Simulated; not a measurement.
## The stack of 2H-MoTe2 under Y2CF2 MXene, shifted by a third of the diagonal between two gates

How does the stack of 2H-MoTe2 under Y2CF2 MXene, shifted by a third of the diagonal take up charge from its gate?

Main program and level: unnamed code; plane-wave DFT, PBE-D3(BJ), built-in PAW.

## Step 1: Starting point

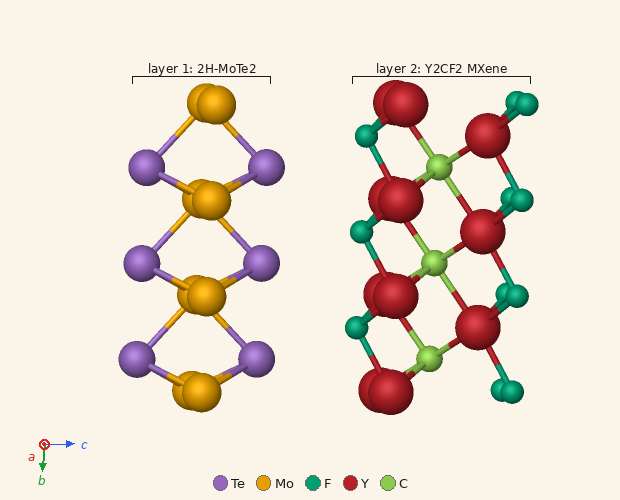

The cell as given, from the side, with the c axis across the page (tellurium purple, molybdenum orange, fluorine teal, yttrium red, carbon green). 1×3×1 cells are drawn. Bonds to atoms that aren't drawn are left out. Some periodic images of atoms are drawn too.

The cell holds 8 atoms: 2 Te, 1 Mo, 2 F, 2 Y and 1 C. Its edges and angles: a = 3.514 Å, b = 3.514 Å, c = 54.379 Å, α = 90.0°, β = 90.0°, γ = 120.0°. Regions: layer 1: 2H-MoTe2, 3 atoms (2 Te and 1 Mo); layer 2: Y2CF2 MXene, 5 atoms (2 F, 2 Y and 1 C). Vacuum lies along c.

Coordinates:

```cif
data_structure
_symmetry_space_group_name_H-M 'P 1'
_symmetry_Int_Tables_number 1
_cell_length_a 3.5139
_cell_length_b 3.5139
_cell_length_c 54.3789
_cell_angle_alpha 90.000
_cell_angle_beta 90.000
_cell_angle_gamma 120.000
_cell_volume 581.48
loop_
_atom_site_label
_atom_site_type_symbol
_atom_site_fract_x
_atom_site_fract_y
_atom_site_fract_z
_atom_site_occupancy
Te1 Te 0.33333 0.66667 0.39262 1
Mo2 Mo 0.00000 0.00000 0.42732 1
Te3 Te 0.33333 0.66667 0.46202 1
F4 F 0.66667 0.33333 0.51719 1
Y5 Y 0.00000 0.00000 0.53705 1
C6 C 0.33333 0.66667 0.56229 1
Y7 Y 0.66667 0.33333 0.58752 1
F8 F 0.00000 0.00000 0.60738 1
```

## Step 2: Relaxing the slab

The starting cell is a guess, so the in-plane lattice and the atoms are relaxed first, with the slab cut off from its images along the normal.

Contents of input.yaml:

```yaml
crystal:
  lattice:
    - [3.51388, 0.0, 0.0]
    - [-1.75694, 3.0431093459, 0.0]
    - [0.0, 0.0, 54.3789313414]
  atoms:
    - { symbol: Te, position: [0.3333333333, 0.6666666667, 0.3926152919] }
    - { symbol: Mo, position: [0.0, 0.0, 0.4273171749] }
    - { symbol: Te, position: [0.3333333333, 0.6666666667, 0.4620190579] }
    - { symbol: F, position: [0.6666666667, 0.3333333333, 0.517187483] }
    - { symbol: "Y", position: [0.0, 0.0, 0.5370514798] }
    - { symbol: C, position: [0.3333333333, 0.6666666667, 0.5622860956] }
    - { symbol: "Y", position: [0.6666666667, 0.3333333333, 0.5875207114] }
    - { symbol: F, position: [0.0, 0.0, 0.6073847081] }
  periodic: [true, true, false]
kpoints:
  mp_grid: { grid: [12, 12, 1] }
hamiltonian:
  xc: pbe
  dispersion: d3bj
scf:
  occupations: { method: fermi_dirac, width: 0.05 }
  convergence: { dr2_threshold: 1.0e-09 }
relax:
  f_tol: 0.004
  max_steps: 90
  cell: {}
output:
  write_potential: true
  write_density: true
  volumetric_format: npy
```

Launch:

```bash
dft run input.yaml --threads 4 --pin off --max-ram 12288MiB --backend cpu --events-out ev --progress --plain --runs-dir out
```

Numbers of over 12 decimals in the logs are rounded to 6 here.

Log:

```text
Warning: relax.cell: scf.convergence.dr2_threshold = 1e-9 eV is looser than the 1.70221434955e-10 eV advised for a relaxation that steers and ends on the stress (1e-10 eV for each atom of the cell: 8, times the square of relax.cell.stress_2d_tol = 0.05 N/m over 21.7 Å (the atoms' height at the walk's start and 5 Å past either face), 2.306e-2 GPa, over a crystal's default 0.05). What an SCF threshold leaves in a stress goes as its square root, and in the free energy as the threshold itself, and one threshold admits the most on a small cell: [figures from the program's tests cut] Set scf.convergence.dr2_threshold to 1.70221434955e-10 eV or tighter. [rest of the remark cut]
Engine: dft, x86_64-unknown-linux-gnu
Pseudopotentials: kind: paw
Pseudopotential: Te, paw, valence charge 16, recommended cutoff 420 eV (normal), Te.paw
Pseudopotential: Mo, paw, valence charge 14, recommended cutoff 420 eV (normal), Mo.paw
Pseudopotential: F, paw, valence charge 7, recommended cutoff 420 eV (normal), F.paw
Pseudopotential: Y, paw, valence charge 11, recommended cutoff 420 eV (normal), Y.paw
Pseudopotential: C, paw, valence charge 4, recommended cutoff 420 eV (normal), C.paw
Functional definition: PBE
  parameter kappa = 0.804
  parameter beta = 0.066725
  exchange = pbe_x(kappa = kappa, mu = beta*pi^2/3)
  correlation = pbe_c(beta = beta)
Crystal: 8 atoms, lattice volume = 581.480 Å³
Basis set: ecut = 420 eV, 11311 PW (Γ), exchange–correlation on 48×48×750 points (8 copies of the dense FFT grid, shifted against one another)
Bands: 52, of which v1, the nominal top of the filled ones, is band 43 counted from 1 (42 counted from 0)
Symmetry: 6 space group operations
Space group: P3m1 (ITA 156), of the structure as read, at distance tolerance 8.3e-5 Å
k-points: 19 of 144 (time reversal used)
Non-local potential: Te, projectors of the file, l = 0: 2, l = 1: 2, l = 2: 2, l = 3: 2
Non-local potential: Mo, projectors of the file, l = 0: 3, l = 1: 2, l = 2: 2, l = 3: 1
Non-local potential: F, projectors of the file, l = 0: 2, l = 1: 2, l = 2: 1
Non-local potential: Y, projectors of the file, l = 0: 3, l = 1: 2, l = 2: 2, l = 3: 1
Non-local potential: C, projectors of the file, l = 0: 2, l = 1: 2, l = 2: 1
PAW form: soft (Blöchl's): semilocal exchange-correlation on the pseudo side does not see the compensation charge
PAW one-centre angular grid: Te, 590 points (default); XC on 64 Gauss nodes
PAW one-centre angular grid: Mo, 590 points (default); XC on 64 Gauss nodes
PAW one-centre angular grid: F, 110 points (default); XC on 64 Gauss nodes
PAW one-centre angular grid: Y, 590 points (default); XC on 64 Gauss nodes
PAW one-centre angular grid: C, 110 points (default); XC on 64 Gauss nodes
Initial density: superposition of atomic densities (neutral atoms: chi_scale 0, normalization atom), corrected by the library's trained network
Initial wavefunctions: pseudopotential atomic-orbital guess
Functional: x = pbe(κ = 0.804, μ = 0.219515), c = pbe(β = 0.066725)
SCF iter   1: F=—  HF=-28490.209306 eV  |F-HF|=—  |Δ(HF+E_count)|=         —  Δρ=2.95e-3  dr2=1.08e-1  ethr=1.77e-3  ⟨swp⟩=16.4  Hψ=6147  notcnv=0  defer=12
preconditioner: auto → Resta (q_TF=auto, 1.984 Å⁻¹)  ε∞=2.6  [insulator: Δε(μ)=0.516 eV  Ē_g=7.620 eV  σ=0.050 eV  W_gap=0.99  n_scr=34 (ndim 8)  ℏωp=9.5 eV  f_vac=0.725  D(μ)=0.03/eV (n_scr^D=0)  ε∞_Penn≈2.6  vacuum switching on, ρ_ref=4.2e-3 e/Å³]
SCF iter   2: F=—  HF=-28490.210611 eV  |F-HF|=—  |Δ(HF+E_count)|=   1.30e-3  Δρ=2.41e-3  dr2=1.91e-1  ethr=1.25e-4  ⟨swp⟩=5.1  Hψ=2764  notcnv=0  defer=36
SCF iter   3: F=—  HF=-28490.199919 eV  |F-HF|=—  |Δ(HF+E_count)|=   1.07e-2  Δρ=1.44e-3  dr2=8.09e-2  ethr=1.25e-4  ⟨swp⟩=4.2  Hψ=1568  notcnv=0  defer=35
SCF iter   4: F=—  HF=-28490.197176 eV  |F-HF|=—  |Δ(HF+E_count)|=   2.74e-3  Δρ=8.87e-4  dr2=1.72e-2  ethr=9.41e-5  ⟨swp⟩=2.2  Hψ=1349  notcnv=0  defer=37
SCF iter   5: F=—  HF=-28490.195478 eV  |F-HF|=—  |Δ(HF+E_count)|=   1.70e-3  Δρ=2.89e-4  dr2=9.99e-4  ethr=2.00e-5  ⟨swp⟩=2.7  Hψ=1376  notcnv=0  defer=37
SCF iter   6: F=—  HF=-28490.195516 eV  |F-HF|=—  |Δ(HF+E_count)|=   3.76e-5  Δρ=1.63e-4  dr2=4.29e-4  ethr=1.16e-6  ⟨swp⟩=3.1  Hψ=1708  notcnv=0  defer=37
SCF iter   7: F=—  HF=-28490.195521 eV  |F-HF|=—  |Δ(HF+E_count)|=   5.86e-6  Δρ=7.58e-5  dr2=5.28e-5  ethr=4.99e-7  ⟨swp⟩=2.6  Hψ=1208  notcnv=0  defer=37
SCF iter   8: F=—  HF=-28490.195550 eV  |F-HF|=—  |Δ(HF+E_count)|=   2.86e-5  Δρ=3.21e-5  dr2=7.77e-6  ethr=6.14e-8  ⟨swp⟩=3.1  Hψ=1722  notcnv=0  defer=37
SCF iter   9: F=—  HF=-28490.195508 eV  |F-HF|=—  |Δ(HF+E_count)|=   4.25e-5  Δρ=1.68e-5  dr2=3.41e-6  ethr=9.03e-9  ⟨swp⟩=3.1  Hψ=1811  notcnv=0  defer=38
SCF iter  10: F=—  HF=-28490.195509 eV  |F-HF|=—  |Δ(HF+E_count)|=   1.90e-6  Δρ=8.40e-6  dr2=8.22e-7  ethr=3.97e-9  ⟨swp⟩=2.8  Hψ=1497  notcnv=0  defer=38
SCF iter  11: F=—  HF=-28490.195510 eV  |F-HF|=—  |Δ(HF+E_count)|=   3.18e-7  Δρ=2.91e-6  dr2=8.00e-8  ethr=9.56e-10  ⟨swp⟩=2.7  Hψ=1442  notcnv=0  defer=38
SCF iter  12: F=—  HF=-28490.195510 eV  |F-HF|=—  |Δ(HF+E_count)|=   1.12e-7  Δρ=1.25e-6  dr2=4.80e-8  ethr=9.30e-11  ⟨swp⟩=3.1  Hψ=1839  notcnv=0  defer=38
SCF iter  13: F=—  HF=-28490.195510 eV  |F-HF|=—  |Δ(HF+E_count)|=   1.38e-8  Δρ=7.05e-7  dr2=6.81e-9  ethr=5.58e-11  ⟨swp⟩=2.4  Hψ=1198  notcnv=0  defer=38
SCF iter  14: F=—  HF=-28490.195510 eV  |F-HF|=—  |Δ(HF+E_count)|=   4.57e-9  Δρ=4.83e-7  dr2=2.05e-9  ethr=7.91e-12  ⟨swp⟩=2.8  Hψ=1687  notcnv=0  defer=38
SCF iter  15: F=-28490.195510 eV  HF=-28490.195510 eV  |F-HF|=5.89e-10  |Δ(HF+E_count)|=   1.30e-9  Δρ=1.76e-7  dr2=5.91e-10  ethr=1.16e-12  ⟨swp⟩=11.3  Hψ=6929  notcnv=0
SCF 1 converged in 15 iterations: F = -28490.195510 eV  dr2 = 5.91e-10
  greatest PAW one-centre occupation: 0.998 electrons in one spin orbital (limit 2), on the Mo atom at site 1 (counted from 0), in its partial waves of l = 0
relax step   1: F+E_penalty+E_count = -28490.19550986 eV  Δ(F+E_penalty+E_count) = +0.000e0 eV  max|allowed force component| = 9.422e-1 eV/Å  Δτ_max = 0.0000 Å  P = +2.203 N/m  Ω = 581.480 Å³  fix = [c, alpha, beta]  reactions: c +0.000 N/m  (15 SCF iters, accepted)
Crystal: 8 atoms, lattice volume = 587.321 Å³
Basis set: ecut = 420 eV, 11383 PW (Γ), exchange–correlation on 48×48×750 points (8 copies of the dense FFT grid, shifted against one another)
Initial density: handed on by an earlier stage of this run
Initial wavefunctions: those handed on with the density
iter 1 solved again at ethr=1.37e-3 eV; its pass at ethr=3.10e-3 eV (dr2=1.17e0 eV) is discarded
[...]
relax step   5: F+E_penalty+E_count = -28490.35377922 eV  Δ(F+E_penalty+E_count) = -5.283e-3 eV  max|allowed force component| = 1.995e-1 eV/Å  Δτ_max = 0.0256 Å  P = +0.178 N/m  Ω = 588.042 Å³  energy of the carried Pulay correction = -2.072e-3 eV  fix = [c, alpha, beta]  reactions: c +0.000 N/m  (13 SCF iters, accepted)
relax step   6: F+E_penalty+E_count = -28490.35595574 eV  Δ(F+E_penalty+E_count) = -2.177e-3 eV  max|allowed force component| = 5.537e-2 eV/Å  Δτ_max = 0.0478 Å  P = +0.122 N/m  Ω = 588.737 Å³  energy of the carried Pulay correction = -2.290e-3 eV  fix = [c, alpha, beta]  reactions: c +0.000 N/m  (13 SCF iters, accepted)
relax step   7: F+E_penalty+E_count = -28490.35592978 eV  Δ(F+E_penalty+E_count) = +2.595e-5 eV  max|allowed force component| = 1.297e-2 eV/Å  Δτ_max = 0.0095 Å  P = -0.015 N/m  Ω = 589.487 Å³  energy of the carried Pulay correction = -2.525e-3 eV  fix = [c, alpha, beta]  reactions: c -0.000 N/m  (10 SCF iters, accepted)
relax step   8: F+E_penalty+E_count = -28490.35599355 eV  Δ(F+E_penalty+E_count) = -6.377e-5 eV  max|allowed force component| = 2.487e-3 eV/Å  Δτ_max = 0.0029 Å  P = +0.000 N/m  Ω = 589.364 Å³  energy of the carried Pulay correction = -2.486e-3 eV  fix = [c, alpha, beta]  reactions: c +0.000 N/m  (10 SCF iters, accepted)
relax step   9: F+E_penalty+E_count = -28490.35875382 eV  Δ(F+E_penalty+E_count) = -2.760e-3 eV  max|allowed force component| = 2.626e-3 eV/Å  Δτ_max = 0.0000 Å  P = +0.060 N/m  Ω = 589.364 Å³  fix = [c, alpha, beta]  reactions: c +0.000 N/m  stress off target by 6.00e-2 N/m on what of the cell is left free  SCF on the basis re-selected at this cell (its energy is not comparable with the rows above)  (6 SCF iters)
relax step  10: F+E_penalty+E_count = -28490.35869077 eV  Δ(F+E_penalty+E_count) = +6.305e-5 eV  max|allowed force component| = 3.327e-4 eV/Å  Δτ_max = 0.0014 Å  P = +0.003 N/m  Ω = 589.593 Å³  energy of the carried Pulay correction = -7.296e-5 eV  fix = [c, alpha, beta]  reactions: c +0.000 N/m  (9 SCF iters, accepted)
iter 1 solved again at ethr=2.27e-7 eV; its pass at ethr=3.10e-3 eV (dr2=1.95e-4 eV) is discarded
SCF iter   1: F=—  HF=-28490.358828 eV  |F-HF|=—  |Δ(HF+E_count)|=         —  Δρ=1.53e-6  dr2=5.36e-9  ethr=2.27e-7  ⟨swp⟩=6.1  Hψ=10573  notcnv=0
eigensolver tolerance schedule: the retry pair's looser diagonalisation over-reported the residual by 36459.04 of it (diagonalisation noise at an unbounded share of the residual, at the tolerance the schedule requests for it); recorded, not acted on — ethr = c·dr2/N_el stays at c = 1.0e-1
preconditioner: auto → Resta (q_TF=auto, 1.979 Å⁻¹)  ε∞=2.5  [insulator: Δε(μ)=0.592 eV  Ē_g=7.634 eV  σ=0.050 eV  W_gap=0.99  n_scr=34 (ndim 8)  ℏωp=9.4 eV  f_vac=0.727  D(μ)=0.01/eV (n_scr^D=0)  ε∞_Penn≈2.5  vacuum switching on, ρ_ref=4.2e-3 e/Å³]
SCF iter   2: F=—  HF=-28490.358754 eV  |F-HF|=—  |Δ(HF+E_count)|=   7.37e-5  Δρ=8.46e-7  dr2=3.58e-9  ethr=6.23e-12  ⟨swp⟩=6.6  Hψ=4218  notcnv=0
SCF iter   3: F=-28490.358754 eV  HF=-28490.358754 eV  |F-HF|=6.73e-10  |Δ(HF+E_count)|=  3.17e-10  Δρ=4.41e-7  dr2=6.80e-10  ethr=1.16e-12  ⟨swp⟩=18.5  Hψ=8592  notcnv=0
SCF 11 converged in 3 iterations: F = -28490.358754 eV  dr2 = 6.80e-10
relax step  11: F+E_penalty+E_count = -28490.35875393 eV  Δ(F+E_penalty+E_count) = -6.316e-5 eV  max|allowed force component| = 3.336e-4 eV/Å  Δτ_max = 0.0000 Å  P = +0.003 N/m  Ω = 589.593 Å³  fix = [c, alpha, beta]  reactions: c +0.000 N/m  stress off target by 3.30e-3 N/m on what of the cell is left free  SCF on the basis re-selected at this cell (its energy is not comparable with the rows above)  (3 SCF iters)
basis re-selected at this cell: Δ(F+E_penalty+E_count) = -6.316e-5 eV, ΔP = +0.001 N/m vs the last step (what re-selecting the basis moved, of the pressure what is left beyond the Pulay correction that the steps carried, after the strain that the cell walked since its last selection, with what the two solves' SCF thresholds leave and, on support functions, any second-order correction that the steps lacked; it is no m [...]
WARN: The output density's exchange-correlation potential varies sharply where the density is thin. Do not read a vacuum level from v_tot or v_xc, or from such a field of the output density. On a cell that repeats whose density bears no net charge and no dipole along the vacuum's axis use v_es (v_loc + v_h of the components); under efield.dipole_correction with no amplitude use v_es + v_field, which holds any externa [...]
SCF converged after 3 iterations
Free energy (F): -28490.358754 eV
Harris-Foulkes:  -28490.358754 eV  (|F-HF|=6.73e-10)
Internal energy: -28490.358609 eV  (E = F + TS)
E sigma→0 (E₀):  -28490.358681 eV
Entropy (-TS):   -0.000145 eV (-0.018 meV/atom)
Fermi energy:    -4.014019 eV
--- Per-component energies (eV) ---
  E_band       = -2144.604322
  E_kinetic    = 1919.479208
  E_local      = -561229.499230  (includes V_loc(G=0)·N_el)
  E_nonlocal   = -203.816494
  E_hartree    = 279811.965385
  E_xc         = -990.627475
  E_vxc        = -1105.132721  (∫ρ·V_xc dr)
  E_paw        = -18677.249403  (= ΣΔE_a)
  E_vpaw       = -1149.566447  (= ΣTr[D̂ρ^β])
  E_aug_tail   = 0.003833  (compensation charges beyond the density's cutoff)
  E_ewald      = 270881.633150
  E_disp       = -2.247582  (pairwise vdW)
  E_smearing   = -0.000145  (= −TS)
  E_closure    = 0.000000  (closes the sum)
  Σ components = -28490.358754   (vs F -28490.358754, Δ=0.00e0)
--- Forces (eV/Å), atoms counted from 1 ---
  atom   1  Te     0.00000000    -0.00000000     0.00033383
  atom   2  Mo     0.00000000     0.00000000     0.00009713
  atom   3  Te    -0.00000000    -0.00000000     0.00001403
  atom   4  F      0.00000000     0.00000000     0.00022657
  atom   5  Y      0.00000000     0.00000000    -0.00029357
  atom   6  C      0.00000000    -0.00000000    -0.00016377
  atom   7  Y      0.00000000    -0.00000000    -0.00000049
  atom   8  F      0.00000000    -0.00000000    -0.00021156
  max |Σ_I F_I| component: 2.17e-6 eV/Å
--- 2D stress c σ (N/m, compression-positive) ---
        0.003300       0.000000      -0.000000
        0.000000       0.003300      -0.000000
       -0.000000      -0.000000       0.000000
  P = ½ c Tr σ = 0.0033 N/m
--- Band table (eV; the first three rows and the last of 19) ---
  k-point 0: bands = [... 39 lower, -5.7234, -5.2619, -4.3390, -4.3390, -1.7526, -1.7526, -1.4727, -1.4727, ... 5 higher]
  k-point 1: bands = [... 39 lower, -5.5944, -5.2801, -4.5464, -4.3653, -2.1414, -2.0193, -1.6800, -1.6691, ... 5 higher]
  k-point 2: bands = [... 39 lower, -5.5428, -5.3767, -4.9873, -4.4222, -2.8552, -2.6381, -2.1565, -1.9501, ... 5 higher]
  k-point 18: bands = [... 39 lower, -5.5953, -5.5943, -4.9850, -4.8426, -3.7469, -2.9249, -2.3152, -1.3413, ... 5 higher]
  the weakly bound empty levels are not read free of the cell's end (no_gap_told)
--- Relaxed structure (9 steps of the walk, 7 accepted, 2 SCFs on fresh bases) ---
  F+E_penalty+E_count = -28490.35875393 eV   max|allowed force component| = 3.336e-4 eV/Å   (the final SCF, on the basis selected at the relaxed cell)
  cell:  # Å, volume = 589.5933 Å³
    - [3.538308, 0.0, 0]
    - [-1.769154, 3.064265, 0]
    - [0, 0, 54.3789313414]
  atoms:
    - { symbol: Te, position: [0.333333, 0.666667, 0.395329] }
    - { symbol: Mo, position: [-1.5101523955359203e-17, -3.238150488543893e-17, 0.428505] }
    - { symbol: Te, position: [0.333333, 0.666667, 0.461581] }
    - { symbol: F, position: [0.666667, 0.333333, 0.514841] }
    - { symbol: Y, position: [-2.066982806940972e-17, -3.238150488543893e-17, 0.536295] }
    - { symbol: C, position: [0.333333, 0.666667, 0.561534] }
    - { symbol: Y, position: [0.666667, 0.333333, 0.586774] }
    - { symbol: F, position: [-1.524829911921466e-17, -3.238150488543894e-17, 0.608522] }
```

It took 4 min on 4 threads of Intel Xeon Platinum 8259CL at 2.50GHz (Skylake/Cascade Lake), shared host; peak memory 1.4 GiB; 15 min of CPU time.

Step by step:

```csv
step,energy less that of the first step (eV),largest force component (eV/Å),volume (Å³)
1,0.0000,0.9422,581.48
2,0.0214,1.8176,587.32
3,-0.1530,0.2147,584.87
4,-0.1412,0.5132,593.68
5,-0.1583,0.1995,588.04
6,-0.1604,0.0554,588.74
7,-0.1604,0.0130,589.49
8,-0.1605,0.0025,589.36
9*,-0.1632,0.0026,589.36
10,-0.1632,0.0003,589.59
11*,-0.1632,0.0003,589.59
```

Relaxation steps marked * repeat the geometry before them on a plane-wave basis chosen anew for their cell, so energy and pressure can jump there. Relaxation steps 2, 4 were tried and not accepted.

The run keeps the 6 symmetry operations that it works with, so distortions that break them were not tested.

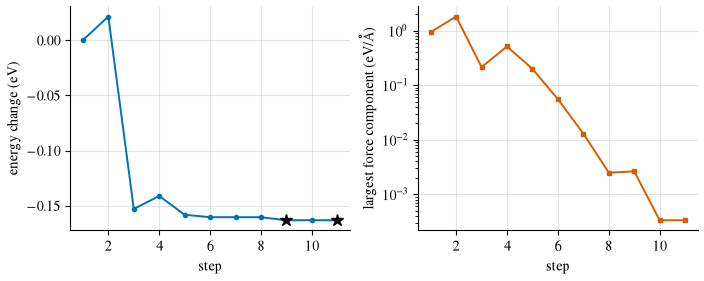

Energy and largest force along the relaxation. Stars mark steps on a basis chosen anew.

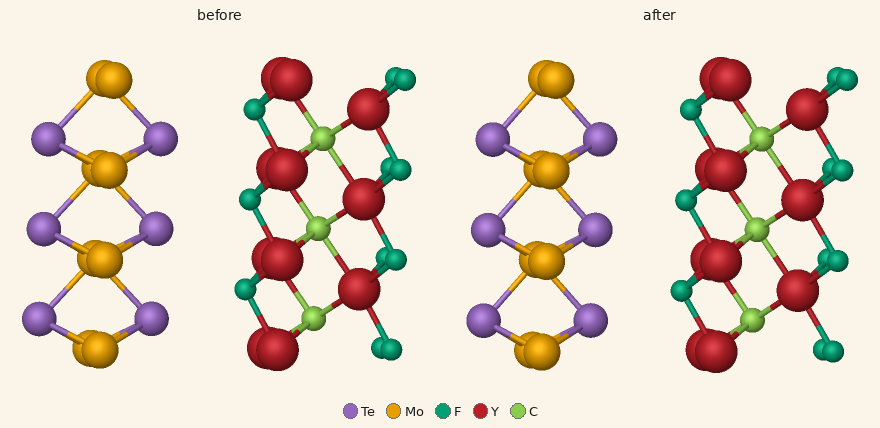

The structure before and after the relaxation, drawn at the same scale. Bonds to atoms that aren't drawn are left out.

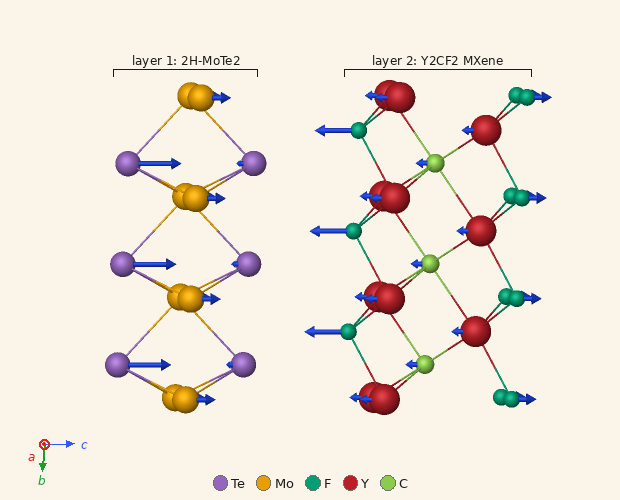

Displacements in the relaxation, exaggerated, measured against the changing cell; the longest in the cell stands for 0.15 Å. Bonds to atoms that aren't drawn are left out. 1×3×1 cells are drawn. Some periodic images of atoms are drawn too.

```csv
cell as run,before,after,change
a (Å),3.514,3.538,+0.7 %
b (Å),3.514,3.538,+0.7 %
```

The atoms that moved most (Å, along periodic axes as changes of fractional coordinates times the final cell, across vacuum about the mean position):

```csv
atom,dx,dy,dz,length
Te1,0.000,0.000,0.148,0.148
F4,0.000,0.000,-0.128,0.128
Mo2,0.000,0.000,0.065,0.065
F8,0.000,0.000,0.062,0.062
Y5,0.000,0.000,-0.041,0.041
C6,0.000,0.000,-0.041,0.041
Y7,0.000,0.000,-0.041,0.041
Te3,0.000,0.000,-0.024,0.024
```

Numbers from this step:

```
energy at zero smearing : -28490.3587 eV
```

The lattice constant a goes from 3.514 to 3.538 Å.

(Part 1 of 3 ends here.)

[Logs are printed without paths, hosts, clocks, repeated set-up lines and the standing remarks that a program may print on its own settings, such as how far it seeks lower states.]

[Hosts, paths, dates, database ids (printed as entryN), source tags and the programs' standing remarks are cut or masked in the printed files.]

[Maps of the electrostatic potential energy from the program leave out the sawtooth potential of an applied field or a dipole correction, so their vacuum need not be flat; planar profiles and work functions include it.]
